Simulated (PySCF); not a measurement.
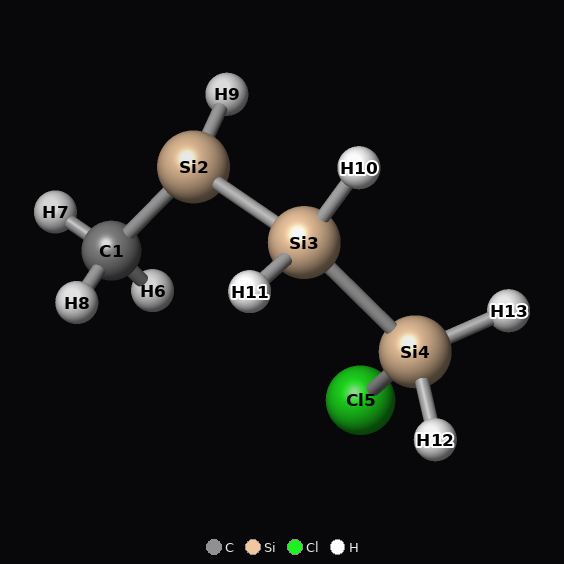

The species is neutral and a spin doublet. Computed geometry: GFN2-xTB optimisation. No frequency run is at hand to confirm it as a minimum. Method: UKS B3LYP, pcH-1 on C Cl H Si, non-relativistic (PySCF 2.14.0). Fermi-contact and spin-dipolar terms alone, no spin-orbit part.

**Which nucleus has the largest dipolar (anisotropic) hyperfine coupling?**

29Si at Si2: principal values −164.5, 81.5, 83.0 MHz.

List the isotropic and dipolar parts for the nuclei with the largest dipolar parts, one of each equivalent set.

```
atom  isotope  a_iso (MHz)  dipolar part (MHz)
 Si2     29Si       −404.6  −164.5, 81.5, 83.0
 Si4     29Si        −72.2     −13.0, 6.2, 6.8
  H9       1H         22.3      −9.3, 1.5, 7.8
 Si3     29Si        −41.2      −8.7, 1.9, 6.9
  C1      13C          5.0     −3.2, −3.0, 6.2
  H7       1H          5.8     −3.6, −2.2, 5.8
  H8       1H          4.6     −3.4, −2.2, 5.7
  H6       1H         65.5      −3.9, 0.6, 3.4
```

The geometry is semi-empirical. Around Si such bond lengths and angles can be off by a tenth of an ångström or more and by several degrees, and values that hang on the shape move with them.

The PySCF run behind this (13 atoms in its input) took 61 s on one thread of Arm Neoverse V2, with a peak memory of 0.86 GiB. The host was shared with other jobs, which can slow a run.
